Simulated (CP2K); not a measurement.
# SiH4O2 (SMILES O[SiH2]O) at BLYP-D3(BJ)/DZVP-MOLOPT-SR-GTH (core potential)

What is the vertical ionisation energy of SiH4O2 at BLYP-D3(BJ)/DZVP-MOLOPT-SR-GTH (core potential)? 

Program for the calculation: CP2K 2026.2.

5 further runs of the same task are left out: 4 that didn't finish, 1 set aside as unsound or not needed.

## 1. The molecule

SiH4O2: 7 atoms, total charge 0, spin state singlet. As SMILES, `O[SiH2]O`. Geometry: relaxed at PBE0-D4/def2-TZVP. This is one conformer, not always the lowest.

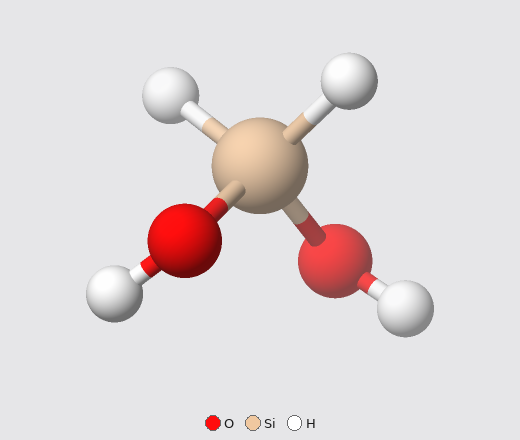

Viewed from a chosen angle; oxygen red, silicon light orange, hydrogen white.

## 2. A single-point energy at BLYP-D3(BJ)/DZVP-MOLOPT-SR-GTH (core potential)

File molecule.inp:

```
&GLOBAL
  PROJECT_NAME molecule
  RUN_TYPE ENERGY
  PRINT_LEVEL MEDIUM
&END GLOBAL

&FORCE_EVAL
  METHOD Quickstep
  &DFT
    BASIS_SET_FILE_NAME BASIS_MOLOPT
    POTENTIAL_FILE_NAME GTH_POTENTIALS
    &QS
      METHOD GPW
      EPS_DEFAULT 1.0E-10
    &END QS
    &MGRID
      CUTOFF 400
      REL_CUTOFF 50
      NGRIDS 4
    &END MGRID
    &POISSON
      PERIODIC NONE
      POISSON_SOLVER MULTIPOLE
    &END POISSON
    &SCF
      SCF_GUESS ATOMIC
      EPS_SCF 1.0E-06
      MAX_SCF 30
      &OT
        MINIMIZER DIIS
        PRECONDITIONER FULL_ALL
      &END OT
      &OUTER_SCF
        EPS_SCF 1.0E-06
        MAX_SCF 10
      &END OUTER_SCF
    &END SCF
    &XC
      &XC_FUNCTIONAL BLYP
      &END XC_FUNCTIONAL
      &VDW_POTENTIAL
        POTENTIAL_TYPE PAIR_POTENTIAL
        &PAIR_POTENTIAL
          TYPE DFTD3(BJ)
          PARAMETER_FILE_NAME dftd3.dat
          REFERENCE_FUNCTIONAL BLYP
          R_CUTOFF 15
        &END PAIR_POTENTIAL
      &END VDW_POTENTIAL
    &END XC
    &PRINT
      &MOMENTS
        PERIODIC F
        REFERENCE COM
        MAX_MOMENT 1
      &END MOMENTS
      &MO_CUBES
        NLUMO 5
        NHOMO -1
        WRITE_CUBE F
      &END MO_CUBES
      &HIRSHFELD OFF
      &END HIRSHFELD
    &END PRINT
  &END DFT
  &SUBSYS
    &CELL
      ABC 9.7 9.7 9.6
      PERIODIC NONE
    &END CELL
    &COORD
      O     -1.385150    -0.243860    -0.354380
      Si     0.051410     0.422210     0.079240
      O      1.274030    -0.668570     0.183160
      H     -1.456660    -0.615580    -1.234790
      H      0.526670     1.393040    -0.933360
      H     -0.229300     1.048860     1.391580
      H      1.219010    -1.336090     0.868560
    &END COORD
    &TOPOLOGY
      &CENTER_COORDINATES
      &END CENTER_COORDINATES
    &END TOPOLOGY
    &KIND O
      BASIS_SET DZVP-MOLOPT-SR-GTH-q6
      POTENTIAL GTH-BLYP-q6
    &END KIND
    &KIND Si
      BASIS_SET DZVP-MOLOPT-SR-GTH-q4
      POTENTIAL GTH-BLYP-q4
    &END KIND
    &KIND H
      BASIS_SET DZVP-MOLOPT-SR-GTH-q1
      POTENTIAL GTH-BLYP-q1
    &END KIND
  &END SUBSYS
&END FORCE_EVAL
```

Command:

```bash
$ OMP_NUM_THREADS=1 cp2k.psmp -i molecule.inp > molecule.out 2>&1
```

Log:

```text
CP2K| version string:                                       CP2K version 2026.2
[...]
 GLOBAL| Method name                                                        CP2K
[...]
 GLOBAL| Run type                                                         ENERGY
[...]
 DFT| Spin restricted Kohn-Sham (RKS) calculation                            RKS
 DFT| Multiplicity                                                             1
[...]
 DFT| Charge                                                                   0
[...]
 FUNCTIONAL| BECKE88:
 FUNCTIONAL| LYP:
[...]
 QS| Method:                                                                 GPW
[...]
 QS| Density cutoff [a.u.]:                                                200.0
[...]
 QS| Relative density cutoff [a.u.]:                                        25.0
[...]
                             - Atoms:                                          7
[...]
                             - Spherical basis functions:                     59
[...]
 Number of electrons:                                                         20
[...]
     1 OT DIIS     0.15E+00    1.6     0.18864161       -36.5341069555 -3.65E+01
[...]
    26 OT DIIS     0.15E+00    1.8     0.00000086       -38.3868296916 -2.88E-11
  *** SCF run converged in    26 steps ***
[...]
  Overlap energy of the core charge distribution:               0.00000009029542
  Self energy of the core charge distribution:                -99.33922485671576
  Core Hamiltonian energy:                                     28.34831884146916
  Hartree energy:                                              42.31822334987373
  Exchange-correlation energy:                                 -9.70645756364316
  Dispersion energy:                                           -0.00768955291650
  Total energy:                                               -38.38682969163713
[...]
                     Mulliken Population Analysis
 #  Atom  Element  Kind  Atomic population                           Net charge
       1     O        1          6.382345                             -0.382345
       2     Si       2          3.592422                              0.407578
       3     O        1          6.382375                             -0.382375
       4     H        3          0.853486                              0.146514
       5     H        3          0.967975                              0.032025
       6     H        3          0.968002                              0.031998
       7     H        3          0.853394                              0.146606
 # Total charge                             20.000000                  0.000000
[...]
  Dipole moment [Debye]
    X= -0.1060479E+00 Y= -0.8671899E+00 Z= -0.1610213E+00  Total=      0.8883650
[...]
 HOMO - LUMO gap [eV] :    7.859985
 ENERGY| Total FORCE_EVAL ( QS ) energy [hartree]            -38.386829691637132
[...]
```

Run time: 50 s. Hardware: 1 thread of Intel Xeon at 2.70GHz, shared host; peak memory 0.8 GiB.

## 3. The doublet cation at the same level

File gas.inp:

```
&FORCE_EVAL
   METHOD QUICKSTEP
   &DFT
      BASIS_SET_FILE_NAME BASIS_MOLOPT
      POTENTIAL_FILE_NAME GTH_POTENTIALS
      CHARGE 1
      MULTIPLICITY 2
      UKS T
      # Quickstep
      &QS
         METHOD GPW
         EPS_DEFAULT 1.0E-10
      &END QS
      &MGRID
         CUTOFF 400
         REL_CUTOFF 50
         NGRIDS 4
      &END MGRID
      &POISSON
         PERIODIC NONE
         POISSON_SOLVER MULTIPOLE
      &END POISSON
      # SCF settings
      &SCF
         SCF_GUESS ATOMIC
         EPS_SCF 1.0E-05
         MAX_SCF 40
         &OT ON
            MINIMIZER CG
            PRECONDITIONER FULL_ALL
         &END OT
         &OUTER_SCF
            EPS_SCF 1.0E-05
            MAX_SCF 5
         &END OUTER_SCF
      &END SCF
      &XC
         &XC_FUNCTIONAL BLYP
         &END XC_FUNCTIONAL
         &VDW_POTENTIAL
            POTENTIAL_TYPE PAIR_POTENTIAL
            &PAIR_POTENTIAL
               TYPE DFTD3(BJ)
               PARAMETER_FILE_NAME dftd3.dat
               REFERENCE_FUNCTIONAL BLYP
               R_CUTOFF 15
            &END PAIR_POTENTIAL
         &END VDW_POTENTIAL
      &END XC
      &PRINT
         &MOMENTS
            PERIODIC F
            REFERENCE COM
            MAX_MOMENT 1
         &END MOMENTS
         &MO_CUBES
            NLUMO 2
            NHOMO -1
            WRITE_CUBE F
         &END MO_CUBES
         &HIRSHFELD OFF
         &END HIRSHFELD
      &END PRINT
   &END DFT
   # atoms, cell and kinds
   &SUBSYS
      # vacuum box
      &CELL
         ABC [angstrom] 9.7 9.7 9.6
         PERIODIC NONE
      &END CELL
      &COORD
         O      3.556165     4.577665     4.367225
         Si     4.992725     5.243735     4.800845
         O      6.215345     4.152955     4.904765
         H      3.484655     4.205945     3.486815
         H      5.467985     6.214565     3.788245
         H      4.712015     5.870385     6.113185
         H      6.160325     3.485435     5.590165
      &END COORD
      &KIND O
         BASIS_SET DZVP-MOLOPT-SR-GTH-q6
         POTENTIAL GTH-BLYP-q6
      &END KIND
      &KIND Si
         BASIS_SET DZVP-MOLOPT-SR-GTH-q4
         POTENTIAL GTH-BLYP-q4
      &END KIND
      &KIND H
         BASIS_SET DZVP-MOLOPT-SR-GTH-q1
         POTENTIAL GTH-BLYP-q1
      &END KIND
   &END SUBSYS
&END FORCE_EVAL

&GLOBAL
   PROJECT_NAME gas
   RUN_TYPE ENERGY
   PRINT_LEVEL MEDIUM
&END GLOBAL
```

Command:

```bash
$ OMP_NUM_THREADS=1 cp2k.psmp -i gas.inp > gas.out 2>&1
```

Log, cut to the lines that bear on the results:

```text
CP2K| version string:                                       CP2K version 2026.2
[...]
 GLOBAL| Method name                                                        CP2K
[...]
 GLOBAL| Run type                                                         ENERGY
[...]
 DFT| Spin unrestricted (spin-polarized) Kohn-Sham calculation               UKS
 DFT| Multiplicity                                                             2
[...]
 DFT| Charge                                                                   1
[...]
 FUNCTIONAL| BECKE88:
 FUNCTIONAL| LYP:
[...]
 QS| Method:                                                                 GPW
[...]
 QS| Density cutoff [a.u.]:                                                200.0
[...]
 QS| Relative density cutoff [a.u.]:                                        25.0
[...]
                             - Atoms:                                          7
[...]
                             - Spherical basis functions:                     59
[...]
 Number of electrons:                                                         10
[...]
     1 OT CG       0.15E+00    2.9     0.11780978       -35.9560001016 -3.60E+01
[...]
    19 OT CG       0.20E+00    3.2     0.00000795       -37.9914766630 -4.13E-08
  *** SCF run converged in    19 steps ***
[...]
  Overlap energy of the core charge distribution:               0.00000009029542
  Self energy of the core charge distribution:                -99.33922485671576
  Core Hamiltonian energy:                                     27.98520870901247
  Hartree energy:                                              42.71325188535320
  Exchange-correlation energy:                                 -9.34302293801531
  Dispersion energy:                                           -0.00768955291650
  Total energy:                                               -37.99147666298649
[...]
                     Mulliken Population Analysis
 #  Atom  Element  Kind  Atomic population (alpha,beta) Net charge  Spin moment
       1     O        1         3.242147     2.938230    -0.180377     0.303917
       2     Si       2         1.667924     1.601245     0.730830     0.066679
       3     O        1         3.241988     2.938588    -0.180576     0.303400
[...]
  Dipole moment [Debye]
    X=  0.1855619E-01 Y=  0.1669314E+00 Z=  0.3218134E-01  Total=      0.1710148
[...]
 HOMO - LUMO gap [eV] :    0.455232
 ENERGY| Total FORCE_EVAL ( QS ) energy [hartree]            -37.991476662986486
[...]
```

It took 5.2 min on 1 thread of Intel Xeon at 2.70GHz, shared host; peak memory 1 GiB.

## 4. Results

Level: BLYP-D3(BJ)/DZVP-MOLOPT-SR-GTH (core potential).

| quantity | value |
| --- | --- |
| singlet SiH4O2: total energy | -38.38683 Eh |
| singlet SiH4O2: dipole moment | 0.89 D |
| singlet SiH4O2: HOMO energy | -7.30 eV |
| singlet SiH4O2: LUMO energy | 0.56 eV |
| singlet SiH4O2: HOMO–LUMO gap | 7.86 eV |
| singlet SiH4O2: dispersion energy | -20.19 kJ/mol |
| doublet cation: total energy | -37.99148 Eh |
| doublet cation: HOMO energy (highest over α and β) | -14.68 eV |
| doublet cation: LUMO energy (lowest over α and β) | -14.23 eV |
| doublet cation: dispersion energy | -20.19 kJ/mol |
| doublet cation: ⟨S²⟩ | 0.755 |
| vertical ionisation energy (to the doublet cation) | 10.758 eV |

What this shows: The vertical ionisation energy comes to 10.76 eV (1038 kJ/mol). The negative HOMO energy of the first species, 7.30 eV, lies 3.46 eV below that difference.
